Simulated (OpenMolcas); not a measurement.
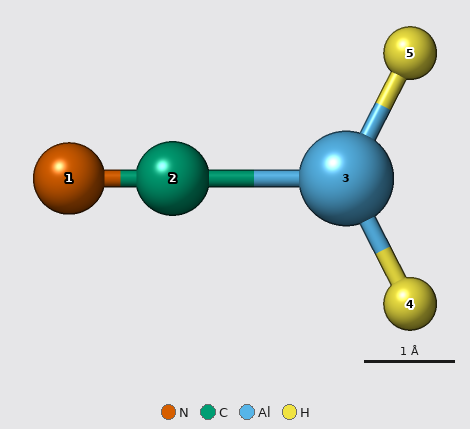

*The structure as given in the input (ball-and-stick view, seen on its broad side; atoms are numbered from 1 in the order of the input). Sticks mark near contacts.*

# Geometry relaxation of CH₂AlN (part 1 of 2)

- system: CH₂AlN, SMILES N#[C][AlH2]
- method: CASSCF/ANO-R1, sfX2C (OpenMolcas 26.06)

The run did not end well. The geometry comes from this level: PBE0-D4/def2-TZVP.

Input file:
```
&GATEWAY
BasisSet
N.ANO-R1....
N1 1.382300 -1.346000 1.394200 angstrom
End of Basis
BasisSet
C.ANO-R1....
C2 0.714200 -0.698000 0.711800 angstrom
End of Basis
BasisSet
Al.ANO-R1....
Al3 -0.407200 0.390000 -0.434600 angstrom
End of Basis
BasisSet
H.ANO-R1....
H4 -1.629700 -0.322900 -1.120200 angstrom
H5 -0.009700 1.903200 -0.592600 angstrom
End of Basis
Finite
RX2C
>>> COPY $CurrDir/step2.RasOrb $Project.RasOrb
>>> EXPORT MOLCAS_MAXITER=40
>>> Do While
&SEWARD
&RASSCF
FileOrb = $Project.RasOrb
Spin = 1
Nactel = 2 0 0
Inactive = 13
Ras2 = 3
OrbListing = Nothing
&SLAPAF
>>> EndDo
>>> COPY $Project.Opt.xyz $CurrDir/final.xyz
>>> COPY $Project.slapaf.h5 $CurrDir/final.slapaf.h5
&MCKINLEY
&MCLR
Thermochemistry
2
1.0
298.15
End of PT
```

Command:
```bash
export MOLCAS_MEM=1860
pymolcas step5.inp > step5.log
```

The program's output:
```
--- Start Module: gateway ---

                                              &GATEWAY

                       available to each process: 1.9 GB of memory, 1 thread

++    Symmetry information:
      ---------------------

                    Character Table for C1

                             E
                    a        1  x, y, xy, Rz, z, xz, Ry, yz, Rx, I
--

++    Basis set information:
      ----------------------

      Basis set label: N.ANO-R...3S2P1D.

      Electronic valence basis set:
      ------------------
      Associated Effective Charge   7.000000 au
      Associated Actual Charge      7.000000 au
      Nuclear Model: Finite nucleus - Gaussian distribution
        Gaussian exponent, Xi/bohr**(-2):  6.28656E+08

      Shell  nPrim  nBasis  Cartesian Spherical Contaminant
         s      13       3        X
         p       8       2        X
         d       4       1                 X

      Basis set label: C.ANO-R...3S2P1D.

      Electronic valence basis set:
      ------------------
      Associated Effective Charge   6.000000 au
      Associated Actual Charge      6.000000 au
      Nuclear Model: Finite nucleus - Gaussian distribution
        Gaussian exponent, Xi/bohr**(-2):  6.80775E+08

      Shell  nPrim  nBasis  Cartesian Spherical Contaminant
         s      12       3        X
         p       7       2        X
         d       3       1                 X

      Basis set label: AL.ANO-R...4S3P1D.

      Electronic valence basis set:
      ------------------
      Associated Effective Charge  13.000000 au
      Associated Actual Charge     13.000000 au
      Nuclear Model: Finite nucleus - Gaussian distribution
        Gaussian exponent, Xi/bohr**(-2):  4.43360E+08

      Shell  nPrim  nBasis  Cartesian Spherical Contaminant
         s      16       4        X
         p      11       3        X
         d       7       1                 X

      Basis set label: H.ANO-R...2S1P.

      Electronic valence basis set:
      ------------------
      Associated Effective Charge   1.000000 au
      Associated Actual Charge      1.000000 au
      Nuclear Model: Finite nucleus - Gaussian distribution
        Gaussian exponent, Xi/bohr**(-2):  2.12482E+09

      Shell  nPrim  nBasis  Cartesian Spherical Contaminant
         s       7       2        X
         p       4       1        X
--

++    Molecular structure info:
      -------------------------

                    ************************************************
                    **** Cartesian Coordinates / bohr, angstrom ****
                    ************************************************

     Center  Label                x              y              z                     x              y              z
        1      N1               2.612168      -2.543571       2.634656              1.382300      -1.346000       1.394200
        2      C2               1.349642      -1.319029       1.345107              0.714200      -0.698000       0.711800
        3      AL3             -0.769496       0.736993      -0.821275             -0.407200       0.390000      -0.434600
        4      H4              -3.079687      -0.610193      -2.116871             -1.629700      -0.322900      -1.120200
        5      H5              -0.018330       3.596527      -1.119852             -0.009700       1.903200      -0.592600

                    ***************************************
                    *    InterNuclear Distances / bohr    *
                    ***************************************

               1 N1            2 C2            3 AL3           4 H4            5 H5
    1 N1       0.000000
    2 C2       2.180920        0.000000
    3 AL3      5.843049        3.662129        0.000000
    4 H4       7.662387        5.666277        2.971609        0.000000
    5 H5       7.662680        5.666574        2.971587        5.297399        0.000000

                    *******************************************
                    *    InterNuclear Distances / angstrom    *
                    *******************************************

               1 N1            2 C2            3 AL3           4 H4            5 H5
    1 N1       0.000000
    2 C2       1.154093        0.000000
    3 AL3      3.092008        1.937915        0.000000
    4 H4       4.054761        2.998465        1.572508        0.000000
    5 H5       4.054915        2.998622        1.572496        2.803263        0.000000

                    **************************************
                    *    Valence Bond Angles / degree    *
                    **************************************
                          Atom centers                 Phi
                      4 H4       3 AL3      5 H5       126.08
--

            Nuclear Potential Energy             69.01415556 au

--- Stop Module: gateway /rc=_RC_ALL_IS_WELL_ ---

>>> COPY step2.RasOrb step5.RasOrb

>>> EXPORT MOLCAS_MAXITER = 40

--- Start Module: seward ---

                                              &SEWARD

                       available to each process: 1.9 GB of memory, 1 thread

               SEWARD will generate:
                  Multipole Moment integrals up to order  2
                  Kinetic Energy integrals
                  Nuclear Attraction integrals (finite nuclei - Gaussian type)
                  One-Electron Hamiltonian integrals
                  Velocity integrals
                  Relativistic X2C integrals
                  Orbital angular momentum around (  0.5253  -0.5191   0.5021 )
                  Velocity quadrupole around (  0.5253  -0.5191   0.5021 )
                  Atomic mean-field integrals
                  Two-Electron Repulsion integrals

                   Integrals are discarded if absolute value <: 1.00E-14
                   Integral cutoff threshold is set to       <: 1.00E-16

            Nuclear Potential Energy             69.01415556 au

      Basis set specifications :
      Symmetry species         a
      Basis functions           56

--- Stop Module: seward /rc=_RC_ALL_IS_WELL_ ---
--- Module seward spent 5 seconds ---

--- Start Module: rasscf ---

                                              &RASSCF

                       available to each process: 1.9 GB of memory, 1 thread

      Header of the ONEINT file:
      --------------------------

      OrdInt status: non-squared

      Cartesian coordinates in angstrom:
      -----------------------------------------------------
      No.  Label        X            Y            Z
      -----------------------------------------------------
       1   N1         1.38230000  -1.34600000   1.39420000
       2   C2         0.71420000  -0.69800000   0.71180000
       3   AL3       -0.40720000   0.39000000  -0.43460000
       4   H4        -1.62970000  -0.32290000  -1.12020000
       5   H5        -0.00970000   1.90320000  -0.59260000
      -----------------------------------------------------
      Nuclear repulsion energy =   69.01415556

++    Wave function specifications:
      -----------------------------

      Number of closed shell electrons          26
      Number of electrons in active shells       2
      Max number of holes in RAS1 space          0
      Max nr of electrons in RAS3 space          0
      Number of inactive orbitals               13
      Number of active orbitals                  3
      Number of secondary orbitals              40
      Spin quantum number                      0.0
      State symmetry                             1
--

++    Orbital specifications:
      -----------------------

      Symmetry species                           1
                                                 a
      Frozen orbitals                            0
      Inactive orbitals                         13
      Active orbitals                            3
      RAS1 orbitals                              0
      RAS2 orbitals                              3
      RAS3 orbitals                              0
      Secondary orbitals                        40
      Deleted orbitals                           0
      Number of basis functions                 56
--

++    CI expansion specifications:
      ----------------------------

      Number of CSFs                             6
      Number of spin combinations                6
      Number of determinants                     9
      Number of root(s) required                 1
      Root chosen for geometry opt.              1
      CI root used                               1

      highest root included in the CI            1
      max. size of the explicit Hamiltonian      6
--

++    Optimization specifications:
      ----------------------------

      RASSCF algorithm: Conventional
      Maximum number of macro iterations       200
      Maximum number of SX iterations          100
      Threshold for RASSCF energy            1.000E-08
      Threshold for max MO rotation          1.000E-01
      Threshold for max BLB element          1.000E-04
      Level shift parameter                  5.000E-01
      Make Quasi-Newton update
--

      The MO-coefficients are taken from the file:
      step5.RasOrb
      Title: RASSCF average (pseudo-natural) orbitals

      Total molecular charge    0.00

      ************************************************************************************************************************
      *                                            Wave function control section                                             *
      ************************************************************************************************************************

                                         RASSCF iterations: Energy and convergence statistics
                                         ----------------------------------------------------

          iter iter root      energy       change     param      element    value   shift minimum  type update hh:mm:ss
 Nr of preliminary CI iterations:   1
        1   1    4    1  -335.90299786    0.00E+00  -2.14E-03    8  26 1 -7.31E-04*  0.04   0.00    SX    NO    0:00:00
        2   1    4    1  -335.90300006   -2.20E-06*  1.48E-03    8  29 1  1.77E-04*  0.04   0.00    SX    NO    0:00:00
        3   1    3    1  -335.90300010   -3.94E-08*  5.70E-04    8  29 1 -2.12E-04*  0.04   0.00    SX    NO    0:00:00
        4   1    3    1  -335.90300021   -1.09E-07*  5.34E-04    8  29 1  1.68E-04*  0.04   0.00    SX    NO    0:00:00
        5   1    3    1  -335.90300019    1.67E-08*  2.15E-04    8  29 1 -1.54E-04*  0.04   0.42    LS   YES    0:00:00
        6   1    3    1  -335.90300022   -2.70E-08*  3.23E-04   13  19 1  1.73E-05   0.04   2.50    LS   YES    0:00:00
        7   1    3    1  -335.90300021    1.09E-08* -4.25E-04    8  29 1  1.13E-04*  0.04   0.49    QN   YES    0:00:00
        8   1    3    1  -335.90300023   -1.77E-08* -3.22E-04   12  19 1  4.05E-05   0.04   0.85    QN   YES    0:00:00
        9   1    3    1  -335.90300023   -4.41E-09  -2.85E-04    8  29 1  1.39E-05   0.04   2.50    QN   YES    0:00:00
      Convergence after  9 iterations
       10   1    3    1  -335.90300023   -9.99E-10  -2.85E-04    8  29 1 -6.65E-06   0.04   2.50    QN   YES    0:00:00

      ************************************************************************************************************************
                                                      Wave function printout:
                       occupation of active orbitals, and spin coupling of open shells (u,d: Spin up or down)
      ************************************************************************************************************************

      Note: transformation to natural orbitals
      has been made, which may change the order of the CSFs.

      printout of CI-coefficients larger than  0.05 for root  1
      energy=    -335.903000
      conf/sym  111     Coeff  Weight
             1  200   0.98286 0.96601
             6  002  -0.18076 0.03267

      Natural orbitals and occupation numbers for root  1
      sym 1:   1.932012   0.002640   0.065348
```

Cost: the OpenMolcas run behind this (5 atoms in its input) lasted 42 s of wall time on one thread of Intel Xeon Platinum 8259CL (Skylake/Cascade Lake). The host was shared, so the time is rough.
